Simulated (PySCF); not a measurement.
## Electronic structure of C4H12F4S2Zr (trans-Zr(SMe2)2F4) in real space

Input file:

```
{"job": {"kind": "uv", "xc": "CAM-B3LYP", "basis": "def2-SVPD", "ip": false, "nstates": 10}, "charge": 0, "multiplicity": 1}
Zr     0.398677     0.082450     0.185127
S     -0.190026    -0.056291     2.899903
C     -1.347463    -1.439636     2.890708
C     -1.312859     1.348046     3.048480
H     -2.110186    -1.275475     2.116548
H     -1.805932    -1.554446     3.882136
H     -0.760542    -2.330608     2.635049
H     -2.074148     1.294449     2.257561
H     -1.775679     1.356201     4.044560
H     -0.703019     2.247911     2.901419
S     -0.007225     0.050375    -2.620847
C      1.022756    -1.384596    -3.007171
C      1.102852     1.379226    -3.137173
H      1.983340    -1.293962    -2.481922
H      1.165642    -1.455357    -4.094315
H      0.487001    -2.274876    -2.650893
H      2.050675     1.294964    -2.588414
H      1.260219     1.327756    -4.223392
H      0.610059     2.328761    -2.887299
F      2.187046     0.127155    -0.609306
F     -1.538469     0.106730    -0.018706
F      0.607319     1.907556     0.810448
F      0.607211    -1.796694     0.625761
```

Command:

```sh
OMP_NUM_THREADS=2 python probes_run.py task.json out
```

Geometry: PBE0-D3(BJ)/def2-SVP; core potentials replace the inner electrons of Zr.

All numbers below come from CAM-B3LYP/def2-SVPD, SCF density, gas phase, scalar-relativistic core potentials on the heavy atoms (PySCF 2.14.0).

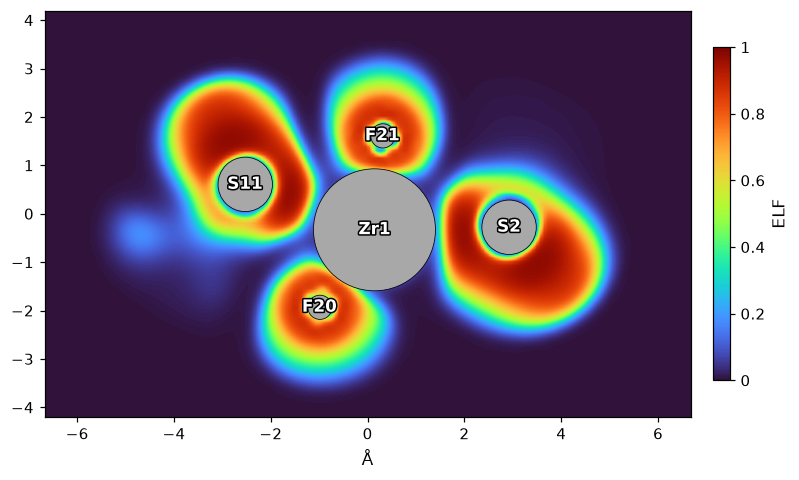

Figure 1. ELF on the plane of atoms S2, Zr1 and F21. Grey discs cover the atomic cores.

Question: Read the bonding off the picture.

Answer:
- The plane passes through Zr, S and F nuclei.
- Zr–F (1.96 Å): the ELF is about 0.20 at the midpoint.
- Zr–S (2.78 Å): the ELF peaks at about 0.95 in the valence shell of S, 0.9 Å from its nucleus, and is about 0.45 at the midpoint.
- Zr–S (2.84 Å): the ELF peaks at about 0.95 in the valence shell of S, 0.9 Å from its nucleus, and is about 0.45 at the midpoint.

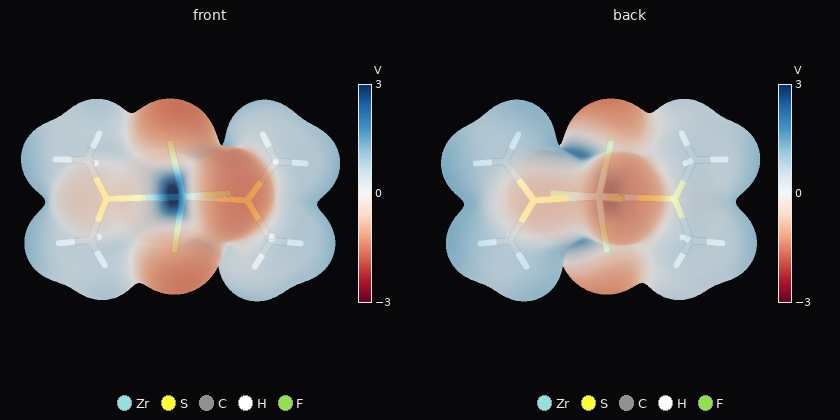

Figure 2. The molecular electrostatic potential painted on the density surface at 0.002 e/bohr³, seen from the front and from behind; the colour scale runs from red (negative) to blue (positive).

Question: Describe the electrostatic potential map.

Answer: The most negative region (about −1.5 V) lies over F20 and F22, the most positive (about +2.5 V) over Zr1.

Timing: the TDDFT CAM-B3LYP/def2-SVPD run behind this (23 atoms in its input) took 2.2 min of wall time on 2 threads of Intel Xeon 6975P-C, with a peak memory of 3.2 GiB. The host was shared, so the time is rough.
